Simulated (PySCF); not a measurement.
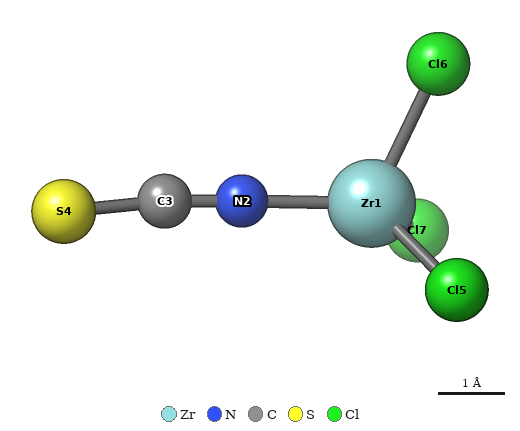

Starting structure of ZrCNSCl₃. The picture is a ball-and-stick view, seen at a tilt.

The start comes from GFN2-xTB. Its atoms were then displaced at random by about 0.03 Å.

These are results of PySCF 2.14.0, density-fitted response routines, PBE0-D3(BJ)/def2-SVP geometry optimisation, gas phase, not measurements.

```xyz
7

Zr    0.0662   -0.0772   -0.9895
N    -0.0121   -0.0081    0.9999
C    -0.0601   -0.0024    2.1799
S     0.0946    0.0105    3.7507
Cl    2.0260   -0.0205   -2.0289
Cl   -1.0339    1.7678   -2.0037
Cl   -0.9888   -1.7721   -1.9770
```

Question: Where does the relaxation end?

Answer: After 17 geometry steps the energy has fallen by 0.481 eV. The largest move after the best rigid fit is that of Cl5, 0.27 Å. By element the largest moves are Cl 0.27 Å, Zr 0.15 Å, C 0.11 Å, N 0.11 Å, S 0.10 Å. Among the contacts that change: Zr1–Cl5 2.219 → 2.331 Å, Zr1–Cl7 2.227 → 2.329 Å, Zr1–Cl6 2.375 → 2.324 Å, N2–C3 1.181 → 1.209 Å. Bond angles that change, for instance: N2–Zr1–Cl5 120.1° → 108.7°, Cl5–Zr1–Cl6 100.9° → 110.2°, Cl6–Zr1–Cl7 100.5° → 108.6°. Cost: 2.9 min on 1 thread of AMD EPYC 7B13, with other jobs on the host.

History of the run:

```json
{"step": "0", "E − E(0), eV": "0.0000"}
{"step": "1", "E − E(0), eV": "-0.3856"}
{"step": "2", "E − E(0), eV": "-0.4480"}
{"step": "3", "E − E(0), eV": "-0.4750"}
{"step": "4", "E − E(0), eV": "-0.4773"}
{"step": "5", "E − E(0), eV": "-0.4784"}
{"step": "6", "E − E(0), eV": "-0.4792"}
{"step": "7", "E − E(0), eV": "-0.4802"}
{"step": "8", "E − E(0), eV": "-0.4744"}
{"step": "9", "E − E(0), eV": "-0.4794"}
{"step": "10", "E − E(0), eV": "-0.4787"}
{"step": "11", "E − E(0), eV": "-0.4801"}
{"step": "12", "E − E(0), eV": "-0.4807"}
{"step": "13", "E − E(0), eV": "-0.4812"}
{"step": "14", "E − E(0), eV": "-0.4814"}
{"step": "15", "E − E(0), eV": "-0.4814"}
{"step": "16", "E − E(0), eV": "-0.4813"}
{"step": "17", "E − E(0), eV": "-0.4813"}
```

Final geometry:

```xyz
7

Zr    0.0055   -0.0411   -1.1168
N    -0.0118   -0.0485    0.8985
C     0.0231   -0.0025    2.1061
S     0.0737    0.0577    3.6687
Cl    2.2197   -0.0091   -1.8443
Cl   -1.1094    1.8598   -1.8538
Cl   -1.1089   -1.9183   -1.9269
```

The end point in the same view:

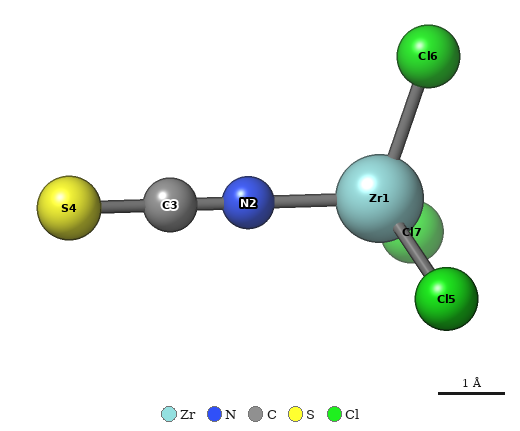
